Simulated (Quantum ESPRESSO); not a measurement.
# Carriers in Cd2TeS (invented, CuAu-ordered zincblende type), part 2 of 7

Wanted: the gap, valleys, effective masses and constant-relaxation-time transport of Cd2TeS (invented, CuAu-ordered zincblende type).

Quantum ESPRESSO 7.5; DFT PBEsol, scalar-relativistic, plane waves, PseudoDojo norm-conserving pseudopotentials.

So far, gap on the ground-state mesh (eV): step 2 (a first look on a coarse mesh) 0.772.

## 3. Relaxation

Band edges move by tens of meV for each per cent of volume, so cell and ions are relaxed before anything is read from the bands.

The input, relax.in:

```
&CONTROL
  calculation   = 'vc-relax'
  prefix        = 'x'
  outdir        = './tmp'
  pseudo_dir    = './pseudo'
  tprnfor       = .true.
  tstress       = .true.
  forc_conv_thr = 2.0d-05
  etot_conv_thr = 1.0d-07
  nstep         = 40
/
&SYSTEM
  ibrav       = 0
  nat         = 4
  ntyp        = 3
  ecutwfc     = 102.0
  occupations = 'fixed'
  nbnd        = 33
/
&ELECTRONS
  conv_thr         = 1.0d-11
  mixing_beta      = 0.7
  electron_maxstep = 100
/
&IONS
/
&CELL
  press_conv_thr = 0.1
/
ATOMIC_SPECIES
 S      32.0600  S.upf
 Te    127.6000  Te.upf
 Cd    112.4140  Cd.upf
CELL_PARAMETERS angstrom
     4.384590000    0.000000000    0.000000000
     0.000000000    4.384590000    0.000000000
     0.000000000    0.000000000    6.200740000
ATOMIC_POSITIONS crystal
 S      0.000000000   0.000000000   0.000000000
 Te     0.500000000   0.500000000   0.500000000
 Cd     0.000000000   0.500000000   0.250000000
 Cd     0.500000000   0.000000000   0.750000000
K_POINTS automatic
 6 6 4 0 0 0
```

The run is started by

```
> OMP_NUM_THREADS=1 mpirun -n 4 pw.x -nk 4 -in relax.in > relax.out
```

Output:

```text
[banner, memory and clock lines left out]
Program PWSCF v.7.5

     Message from routine setup:
     using ibrav=0 with symmetry is DISCOURAGED, use correct ibrav instead

     G-vector sticks info

     bravais-lattice index     =            0
     lattice parameter (alat)  =       8.2857  a.u.
     unit-cell volume          =     804.4482 (a.u.)^3
     number of atoms/cell      =            4
     number of atomic types    =            3
     number of electrons       =        62.00
     number of Kohn-Sham states=           33
     kinetic-energy cutoff     =     102.0000  Ry
     charge density cutoff     =     408.0000  Ry
     scf convergence threshold =      1.0E-11
     mixing beta               =       0.7000
     number of iterations used =            8  plain     mixing
     energy convergence thresh.=      1.0E-07
     force convergence thresh. =      2.0E-05
     press convergence thresh. =      1.0E-01
     Exchange-correlation= PBESOL
                           (   1   4  10   8   0   0   0)
     nstep                     =           40

     celldm(1)=   8.285674  celldm(2)=   0.000000  celldm(3)=   0.000000
     celldm(4)=   0.000000  celldm(5)=   0.000000  celldm(6)=   0.000000

     crystal axes: (cart. coord. in units of alat)
               a(1) = (   1.000000   0.000000   0.000000 )
               a(2) = (   0.000000   1.000000   0.000000 )
               a(3) = (   0.000000   0.000000   1.414212 )

     reciprocal axes: (cart. coord. in units 2 pi/alat)
               b(1) = (  1.000000  0.000000  0.000000 )
               b(2) = (  0.000000  1.000000  0.000000 )
               b(3) = (  0.000000  0.000000  0.707108 )

     PseudoPot. # 1 for S  read from file:
     ./pseudo/S.upf
     Pseudo is Norm-conserving + core correction, Zval =  6.0
     Using radial grid of 1146 points,  6 beta functions with:
                l(1) =   0
                l(2) =   0
                l(3) =   1
                l(4) =   1
                l(5) =   2
                l(6) =   2

     PseudoPot. # 2 for Te read from file:
     ./pseudo/Te.upf
     Pseudo is Norm-conserving + core correction, Zval = 16.0
     Using radial grid of 1294 points,  6 beta functions with:
                l(1) =   0
                l(2) =   0
                l(3) =   1
                l(4) =   1
                l(5) =   2
                l(6) =   2

     PseudoPot. # 3 for Cd read from file:
     ./pseudo/Cd.upf
     Pseudo is Norm-conserving + core correction, Zval = 20.0
     Using radial grid of 1368 points,  6 beta functions with:
                l(1) =   0
                l(2) =   0
                l(3) =   1
                l(4) =   1
[...]
atomic species   valence    mass     pseudopotential
     S                 6.00    32.06000     S ( 1.00)
     Te               16.00   127.60000     Te( 1.00)
     Cd               20.00   112.41400     Cd( 1.00)

      8 Sym. Ops. (no inversion) found

   Cartesian axes

     site n.     atom                  positions (alat units)
         1        S      tau(   1) = (   0.0000000   0.0000000   0.0000000  )
         2        Te     tau(   2) = (   0.5000000   0.5000000   0.7071060  )
         3        Cd     tau(   3) = (   0.0000000   0.5000000   0.3535530  )
         4        Cd     tau(   4) = (   0.5000000   0.0000000   1.0606590  )

     number of k points=    30
                       cart. coord. in units 2pi/alat
        k(    1) = (   0.0000000   0.0000000   0.0000000), wk =   0.0138889
        k(    2) = (   0.0000000   0.0000000   0.1767769), wk =   0.0277778
        k(    3) = (   0.0000000   0.0000000  -0.3535538), wk =   0.0138889
        k(    4) = (   0.0000000   0.1666667   0.0000000), wk =   0.0555556
        k(    5) = (   0.0000000   0.1666667   0.1767769), wk =   0.1111111
        k(    6) = (   0.0000000   0.1666667  -0.3535538), wk =   0.0555556
        k(    7) = (   0.0000000   0.3333333   0.0000000), wk =   0.0555556
        k(    8) = (   0.0000000   0.3333333   0.1767769), wk =   0.1111111
        k(    9) = (   0.0000000   0.3333333  -0.3535538), wk =   0.0555556
        k(   10) = (   0.0000000  -0.5000000   0.0000000), wk =   0.0277778
        k(   11) = (   0.0000000  -0.5000000   0.1767769), wk =   0.0555556
        k(   12) = (   0.0000000  -0.5000000  -0.3535538), wk =   0.0277778
        k(   13) = (   0.1666667   0.1666667   0.0000000), wk =   0.0555556
        k(   14) = (   0.1666667   0.1666667   0.1767769), wk =   0.1111111
        k(   15) = (   0.1666667   0.1666667  -0.3535538), wk =   0.0555556
        k(   16) = (   0.1666667   0.3333333   0.0000000), wk =   0.1111111
[...]
Dense  grid:   112099 G-vectors     FFT dimensions: (  54,  54,  75)

     Initial potential from superposition of free atoms

     starting charge      61.9993, renormalised to      62.0000
     Starting wfcs are   33 randomized atomic wfcs

     per-process dynamical memory:   130.5 Mb

     Self-consistent Calculation

     iteration #  1     ecut=   102.00 Ry     beta= 0.70
     Davidson diagonalization with overlap
     ethr =  1.00E-02,  avg # of iterations =  3.9

     Threshold (ethr) on eigenvalues was too large:
     Diagonalizing with lowered threshold

     Davidson diagonalization with overlap
     ethr =  3.44E-04,  avg # of iterations =  3.4

     total energy              =    -932.24554630 Ry
     estimated scf accuracy    <       0.21019727 Ry

     iteration #  2     ecut=   102.00 Ry     beta= 0.70
     Davidson diagonalization with overlap
     ethr =  3.39E-04,  avg # of iterations =  4.0

     total energy              =    -932.29139177 Ry
     estimated scf accuracy    <       0.22372878 Ry

     iteration #  3     ecut=   102.00 Ry     beta= 0.70
     Davidson diagonalization with overlap
     ethr =  3.39E-04,  avg # of iterations =  2.0

     total energy              =    -932.33827218 Ry
     estimated scf accuracy    <       0.00577113 Ry

     iteration #  4     ecut=   102.00 Ry     beta= 0.70
     Davidson diagonalization with overlap
     ethr =  9.31E-06,  avg # of iterations =  5.5

     total energy              =    -932.34011573 Ry
     estimated scf accuracy    <       0.00075130 Ry

     iteration #  5     ecut=   102.00 Ry     beta= 0.70
     Davidson diagonalization with overlap
     ethr =  1.21E-06,  avg # of iterations =  3.0

     total energy              =    -932.34026087 Ry
     estimated scf accuracy    <       0.00003341 Ry

     iteration #  6     ecut=   102.00 Ry     beta= 0.70
     Davidson diagonalization with overlap
     ethr =  5.39E-08,  avg # of iterations =  3.7

[...]
1        S      tau(   1) = (   0.0000000   0.0000000   0.0000000  )
         2        Te     tau(   2) = (   0.4977032   0.4977032   0.6991317  )
         3        Cd     tau(   3) = (  -0.0000000   0.4977032   0.3073173  )
         4        Cd     tau(   4) = (   0.4977032  -0.0000000   1.0909460  )

     number of k points=    30
                       cart. coord. in units 2pi/alat
[...]
k(   23) = (   0.3348716   0.3348716   0.1787932), wk =   0.1111111
        k(   24) = (   0.3348716   0.3348716  -0.3575864), wk =   0.0555556
        k(   25) = (   0.3348716  -0.5023074   0.0000000), wk =   0.0555556
        k(   26) = (   0.3348716  -0.5023074   0.1787932), wk =   0.1111111
        k(   27) = (   0.3348716  -0.5023074  -0.3575864), wk =   0.0555556
        k(   28) = (  -0.5023074  -0.5023074   0.0000000), wk =   0.0138889
        k(   29) = (  -0.5023074  -0.5023074   0.1787932), wk =   0.0277778
        k(   30) = (  -0.5023074  -0.5023074  -0.3575864), wk =   0.0138889

     Dense  grid:   109795 G-vectors     FFT dimensions: (  54,  54,  75)

     Initial potential from superposition of free atoms

     starting charge      61.9993, renormalised to      62.0000
     Starting wfcs are   33 randomized atomic wfcs

     per-process dynamical memory:   138.6 Mb

     Self-consistent Calculation

[...]
c_bands:  1 eigenvalues not converged
     c_bands:  1 eigenvalues not converged
     c_bands:  1 eigenvalues not converged
[...]
total energy              =    -932.35910188 Ry
[...]
iteration #  6     ecut=   102.00 Ry     beta= 0.70
     Davidson diagonalization with overlap
     ethr =  3.91E-08,  avg # of iterations =  4.2

     total energy              =    -932.35910838 Ry
     estimated scf accuracy    <       0.00000143 Ry

     iteration #  7     ecut=   102.00 Ry     beta= 0.70
     Davidson diagonalization with overlap
     ethr =  2.31E-09,  avg # of iterations =  2.9

     total energy              =    -932.35910877 Ry
     estimated scf accuracy    <       0.00000005 Ry

     iteration #  8     ecut=   102.00 Ry     beta= 0.70
     Davidson diagonalization with overlap
     ethr =  7.31E-11,  avg # of iterations =  4.4

     total energy              =    -932.35910879 Ry
     estimated scf accuracy    <          8.3E-09 Ry

     iteration #  9     ecut=   102.00 Ry     beta= 0.70
     Davidson diagonalization with overlap
     ethr =  1.35E-11,  avg # of iterations =  2.2

     total energy              =    -932.35910879 Ry
     estimated scf accuracy    <          2.7E-10 Ry

     iteration # 10     ecut=   102.00 Ry     beta= 0.70
     Davidson diagonalization with overlap
     ethr =  4.35E-13,  avg # of iterations =  4.4

     total energy              =    -932.35910879 Ry
     estimated scf accuracy    <          7.8E-11 Ry

     iteration # 11     ecut=   102.00 Ry     beta= 0.70
     Davidson diagonalization with overlap
     ethr =  1.25E-13,  avg # of iterations =  2.6

     total energy              =    -932.35910879 Ry
     estimated scf accuracy    <          6.1E-13 Ry

     iteration # 12     ecut=   102.00 Ry     beta= 0.70
     Davidson diagonalization with overlap
     ethr =  1.00E-13,  avg # of iterations =  1.0

     total energy              =    -932.35910879 Ry
     estimated scf accuracy    <          1.3E-13 Ry

     iteration # 13     ecut=   102.00 Ry     beta= 0.70
     Davidson diagonalization with overlap
     ethr =  1.00E-13,  avg # of iterations =  1.0

     End of self-consistent calculation

[...]
k = 0.0000 0.0000-0.3576 ( 13758 PWs)   bands (ev):

[...]
k = 0.0000 0.1674-0.3576 ( 13704 PWs)   bands (ev):

[...]
k = 0.0000 0.3349 0.0000 ( 13706 PWs)   bands (ev):

[...]
k = 0.0000 0.3349 0.1788 ( 13694 PWs)   bands (ev):

[...]
k = 0.0000 0.3349-0.3576 ( 13722 PWs)   bands (ev):

[...]
k =-0.0000-0.5023 0.0000 ( 13714 PWs)   bands (ev):

[...]
k =-0.0000-0.5023 0.1788 ( 13708 PWs)   bands (ev):

[...]
k =-0.0000-0.5023-0.3576 ( 13732 PWs)   bands (ev):

[...]
k = 0.1674 0.1674 0.0000 ( 13711 PWs)   bands (ev):

[...]
k = 0.1674 0.1674 0.1788 ( 13713 PWs)   bands (ev):

[...]
k = 0.1674 0.1674-0.3576 ( 13682 PWs)   bands (ev):

[...]
k = 0.1674 0.3349 0.0000 ( 13702 PWs)   bands (ev):

[...]
k = 0.1674 0.3349 0.1788 ( 13712 PWs)   bands (ev):

[...]
k = 0.1674 0.3349-0.3576 ( 13696 PWs)   bands (ev):

[...]
k = 0.1674-0.5023 0.0000 ( 13718 PWs)   bands (ev):

[...]
k = 0.1674-0.5023 0.1788 ( 13706 PWs)   bands (ev):

[...]
k = 0.1674-0.5023-0.3576 ( 13728 PWs)   bands (ev):

[...]
k = 0.3349 0.3349 0.0000 ( 13711 PWs)   bands (ev):

[...]
k = 0.3349 0.3349 0.1788 ( 13700 PWs)   bands (ev):

[...]
11.0511

          k = 0.3349 0.3349-0.3576 ( 13714 PWs)   bands (ev):

[...]
11.3432

          k = 0.3349-0.5023 0.0000 ( 13732 PWs)   bands (ev):

[...]
10.7815

          k = 0.3349-0.5023 0.1788 ( 13706 PWs)   bands (ev):

[...]
10.7062

          k = 0.3349-0.5023-0.3576 ( 13676 PWs)   bands (ev):

[...]
11.6143

          k =-0.5023-0.5023 0.0000 ( 13716 PWs)   bands (ev):

[...]
10.4540

          k =-0.5023-0.5023 0.1788 ( 13740 PWs)   bands (ev):

   -94.3861 -94.3861 -55.5012 -55.5010 -55.4830 -55.4830 -55.4534 -55.4531
   -28.3615 -28.3612 -28.3612 -28.3267 -28.3198  -4.7641  -3.0830  -0.5538
    -0.5487  -0.5487  -0.4299  -0.4299  -0.4252  -0.3203  -0.3203   0.0943
     0.2400   3.1131   3.1131   4.9658   5.2594   5.2594   5.4703  10.8263
    11.0159

          k =-0.5023-0.5023-0.3576 ( 13672 PWs)   bands (ev):

   -94.3861 -94.3861 -55.5012 -55.5010 -55.4830 -55.4830 -55.4534 -55.4531
   -28.3615 -28.3612 -28.3612 -28.3267 -28.3198  -4.7642  -3.0859  -0.5950
    -0.5520  -0.5520  -0.4450  -0.3881  -0.3881  -0.3493  -0.3493   0.1307
     0.3361   3.1683   3.1683   4.8602   5.0541   5.0541   5.1851  11.8193
    11.8193

     highest occupied, lowest unoccupied level (ev):     7.4814    7.9114

!    total energy              =    -932.35910879 Ry
     estimated scf accuracy    <          7.6E-15 Ry

     The total energy is the sum of the following terms:
     one-electron contribution =    -611.84740869 Ry
     hartree contribution      =     318.63189313 Ry
     xc contribution           =    -151.28472711 Ry
     ewald contribution        =    -487.85886611 Ry

     convergence has been achieved in  13 iterations

     Forces acting on atoms (cartesian axes, Ry/au):

     atom    1 type  1   force =     0.00000000    0.00000000    0.00000000
     atom    2 type  2   force =     0.00000000    0.00000000    0.00000000
     atom    3 type  3   force =     0.00000000    0.00000000   -0.00000062
     atom    4 type  3   force =     0.00000000    0.00000000    0.00000062

     Total force =     0.000001     Total SCF correction =     0.000000
     SCF correction compared to forces is large: reduce conv_thr to get better values

     Computing stress (Cartesian axis) and pressure

          total   stress  (Ry/bohr**3)                   (kbar)     P=       -0.13
  -0.00000079   0.00000000   0.00000000           -0.12        0.00        0.00
   0.00000000  -0.00000079   0.00000000            0.00       -0.12        0.00
   0.00000000   0.00000000  -0.00000112            0.00        0.00       -0.16

     XML data file, charge density, pseudopotentials, collected wavefunctions
```

Elapsed: 14 min, on 4 MPI ranks of Arm Neoverse V2, shared host; peak memory 0.22 GiB; 55 min of CPU time.

The steps of the relaxation:

| step | energy less that of the first step (eV) | largest force (eV/Å) | volume (Å³) |
| --- | --- | --- | --- |
| 1 | 0.0000 | 1.3719 | 119.21 |
| 2 | -0.0714 | 1.1539 | 119.24 |
| 3 | -0.1561 | 0.8370 | 119.05 |
| 4 | -0.2345 | 0.3725 | 118.42 |
| 5 | -0.2560 | 0.0117 | 117.56 |
| 6 | -0.2563 | 0.0130 | 117.36 |
| 7 | -0.2567 | 0.0070 | 117.07 |
| 8 | -0.2568 | 0.0002 | 116.78 |
| 9 | -0.2568 | 0.0003 | 116.77 |
| 10 | -0.2568 | 0.0003 | 116.77 |
| 11 | -0.2568 | 0.0003 | 116.77 |
| 12 | -0.2568 | 0.0003 | 116.77 |
| 13 | -0.2568 | 0.0002 | 116.78 |
| 14 | -0.2568 | 0.0002 | 116.78 |
| 15 | -0.2569 | 0.0001 | 116.78 |
| 16 | -0.2569 | 0.0000 | 116.78 |
| 17 | -0.2563 | 0.0000 | 116.78 |

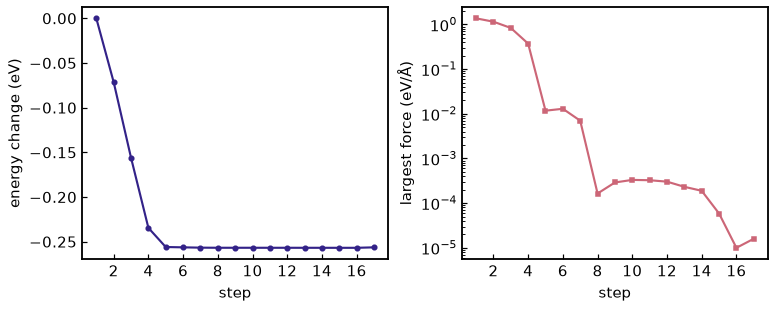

Energy and largest force along the relaxation.

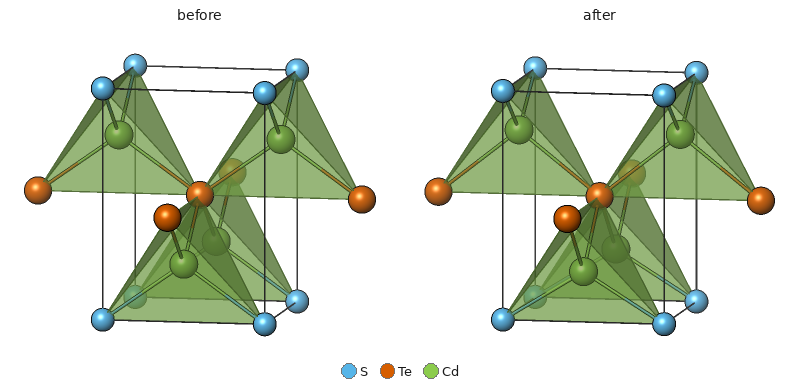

Before and after, at one scale.

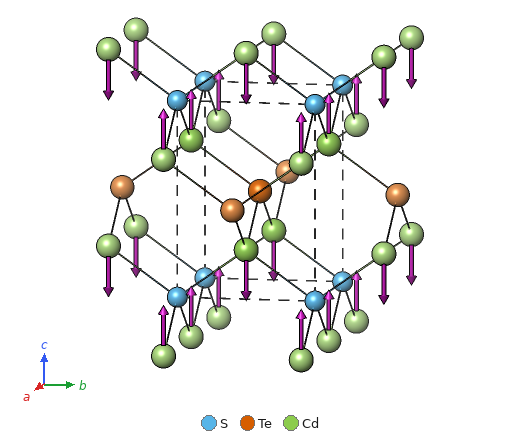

Displacements in the relaxation, exaggerated, measured against the changing cell; the longest in the cell stands for 0.19 Å. Some periodic images of atoms are drawn too.

| conventional cell, symmetrised | before | after | change |
| --- | --- | --- | --- |
| a (Å) | 4.385 | 4.364 | -0.5 % |
| b (Å) | 4.385 | 4.364 | -0.5 % |
| c (Å) | 6.201 | 6.131 | -1.1 % |
| volume (Å³/atom) | 29.80 | 29.20 | -2.0 % |

The atoms that moved most (Å, as changes of fractional coordinates times the final cell):

| atom | dx | dy | dz | length |
| --- | --- | --- | --- | --- |
| Cd4 | 0.000 | 0.000 | 0.185 | 0.185 |
| Cd3 | 0.000 | 0.000 | -0.185 | 0.185 |

This step gave:

```yaml
free_energy: -12685.3919 eV
energy_per_atom: -3171.3480 eV
volume_per_atom: 29.20 Å³
pressure: -0.01333 GPa
gap_on_the_ground_state_mesh: 0.4300 eV
```

The relaxation ends with a largest force of 1.6e-5 eV/Å.

(Continued in part 3 of 7.)

[Launcher and loader lines and one remark on files are left out of these logs.]

[Logs are printed without paths, hosts, clocks, repeated set-up lines and the standing remarks that a program may print on its own settings, such as how far it seeks lower states.]

[Hosts, paths, dates, database ids (printed as entryN), source tags and the programs' standing remarks are cut or masked in the printed files.]
